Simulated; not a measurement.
**Run report: P2 (charge +1), geometry relaxation**

- system: P2 (diphosphorus), charge +1, multiplicity 2
- method: PBE0/def2-SVP, UKS

Figures and captions count atoms from 1; the log counts them from 0 in places.

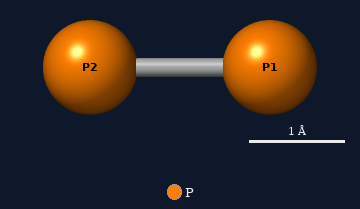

*The starting structure (ball-and-stick view, seen on its broad side; atoms are numbered from 1 in the order of the input).*

Bond lengths as drawn: P–P 1.89 Å.

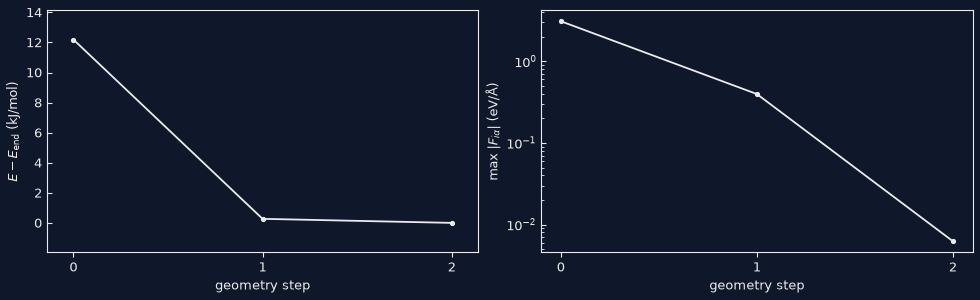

*Progress of the relaxation, step by step (the first geometry is step 0 here and step 1 in the log).*

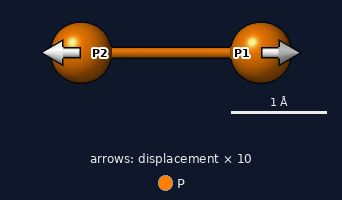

*The starting structure with the displacements as white arrows, magnified 10 times (ball-and-stick view, seen on its broad side). The two geometries are laid on each other by the best rigid fit.*

After 2 geometry steps the energy has fallen by 12.2 kJ/mol. The largest force component goes from 3.1 to 0.0062 eV/Å. The largest moves after the best rigid fit, 0.043 Å, are those of P1 and P2. Among the contacts that change: P1–P2 1.893 → 1.980 Å. (Atoms are counted from 1 in the order of the input.)

The input and output of the run follow.

**The input**
```yaml
crystal:
  periodic: [false, false, false]
  atoms:
    - {symbol: P, position_ang: [0.000000, 0.000000, 0.000000]}
    - {symbol: P, position_ang: [0.000000, 0.000000, 1.893400]}
basis:
  gaussian:
    orbitals: def2-SVP
total_charge: 1
magnetization:
  spin_polarized: true
  initial_magnetization: 1
hamiltonian:
  xc: pbe0
relax: {}
```

Launch command:
```bash
dft run in.yaml --threads 1 --pin off --max-ram 3480MiB --events-out events.jsonl --progress --plain --runs-dir runs
```

**Output**
```
The last accepted step is kept in runs//last_step.txt (removed where the run ends without a failure and the disk answers)
Functional definition: PBE0
  name "PBE0"
  parameter a = 0.25
  parameter kappa = 0.804
  parameter beta = 0.06672455060314922
  exchange = (1 - a)*pbe_x(kappa = kappa, mu = beta*pi^2/3) + a*exact_x
  correlation = pbe_c(beta = beta)
345 factors; integrals over basis functions are off by at most 7.1e-5 eV
mean field evaluation 1: about -18551.7494 eV, gradient 1.4e1 eV
mean field evaluation 2: about -18552.4021 eV, gradient 1.0e1 eV
mean field evaluation 4: about -18553.1651 eV, gradient 8.5e-2 eV
mean field evaluation 8: about -18553.1670 eV, gradient 5.8e-4 eV
mean field evaluation 16: about -18553.3875 eV, gradient 6.2e-1 eV
mean field evaluation 32: about -18553.1586 eV, gradient 8.4e-1 eV
mean field -18553.41834498 eV, -681.8255482193 hartree, gradient 1.5e-6 eV, S^2 0.752872; 4 other end points of the search recorded, 0 dependent functions left out
the calculation of the forces begins
reference -18553.41836133 eV, -681.8255488202 hartree; 15, 14 occupied and 21, 22 virtual orbitals, 345 factors
relax step   1: F+E_penalty+E_count = -18553.41834498 eV  Δ(F+E_penalty+E_count) = +0.000e0 eV  max|allowed force component| = 3.109e0 eV/Å  Δτ_max = 0.0000 Å  (121 SCF iters, accepted)
these checks for a lower state are left out or cut short: starts, cluster_reference, orbital_swaps, neighbouring_geometries, increment
345 factors; integrals over basis functions are off by at most 6.9e-5 eV
mean field -18553.54190325 eV, -681.8300889019 hartree, gradient 2.3e-5 eV, S^2 0.752848; 0 other end points of the search recorded, 0 dependent functions left out
the calculation of the forces begins
reference -18553.54191986 eV, -681.8300895123 hartree; 15, 14 occupied and 21, 22 virtual orbitals, 345 factors
relax step   2: F+E_penalty+E_count = -18553.54190325 eV  Δ(F+E_penalty+E_count) = -1.236e-1 eV  max|allowed force component| = 3.981e-1 eV/Å  Δτ_max = 0.0503 Å  (31 SCF iters, accepted)
these checks for a lower state are left out or cut short: starts, cluster_reference, orbital_swaps, neighbouring_geometries, increment
345 factors; integrals over basis functions are off by at most 7.0e-5 eV
mean field -18553.54469644 eV, -681.8301915500 hartree, gradient 7.9e-6 eV, S^2 0.752852; 0 other end points of the search recorded, 0 dependent functions left out
the calculation of the forces begins
reference -18553.54471302 eV, -681.8301921591 hartree; 15, 14 occupied and 21, 22 virtual orbitals, 345 factors
relax step   3: F+E_penalty+E_count = -18553.54469644 eV  Δ(F+E_penalty+E_count) = -2.793e-3 eV  max|allowed force component| = 6.243e-3 eV/Å  Δτ_max = 0.0071 Å  (32 SCF iters, accepted)
345 factors; integrals over basis functions are off by at most 7.0e-5 eV
mean field evaluation 64: about -18553.5445 eV, gradient 3.1e-1 eV
mean field -18553.54469644 eV, -681.8301915500 hartree, gradient 7.9e-6 eV, S^2 0.752852; 4 other end points of the search recorded, 0 dependent functions left out
the calculation of the forces begins
reference -18553.54471302 eV, -681.8301921591 hartree; 15, 14 occupied and 21, 22 virtual orbitals, 345 factors
Total energy: -18553.54471302 eV, -681.8301921591 hartree
Atom 0 at     0.000000    -0.000000    -0.043213 Å, force    -0.000000    -0.000000    -0.006243 eV/Å
Atom 1 at    -0.000000     0.000000     1.936613 Å, force     0.000000     0.000000     0.006243 eV/Å
Dipole moment:     0.000000    -0.000000     0.000000 e Å
```

**Trajectory as extended XYZ (Å, eV, eV/Å), 3 frames, from step=1 to step=3**
```
2
Properties=species:S:1:pos:R:3:forces:R:3 step=1 energy=-18553.41834
P     0.0000    0.0000    0.0000    0.0000   0.0000  -3.1088
P     0.0000    0.0000    1.8934    0.0000   0.0000   3.1088
2
Properties=species:S:1:pos:R:3:forces:R:3 step=2 energy=-18553.54190
P     0.0000    0.0000   -0.0503    0.0000   0.0000   0.3981
P     0.0000    0.0000    1.9437    0.0000   0.0000  -0.3981
2
Properties=species:S:1:pos:R:3:forces:R:3 step=3 energy=-18553.54470
P     0.0000    0.0000   -0.0432    0.0000   0.0000  -0.0062
P     0.0000    0.0000    1.9366    0.0000   0.0000   0.0062
```

**Key numbers**

| quantity | value |
| --- | --- |
| outcome | converged |
| total energy | −681.830192 hartree |
| basis functions | 36 |
| largest force | 0.006 eV/Å |
| ⟨S²⟩ | 0.753 |
| SCF solution under orbital rotations | stable |
| hardware | 1 thread of Arm Neoverse V2, 24 GiB of memory available, shared host |
| wall time | 4.8 s |
| peak memory | 0.094 GiB |
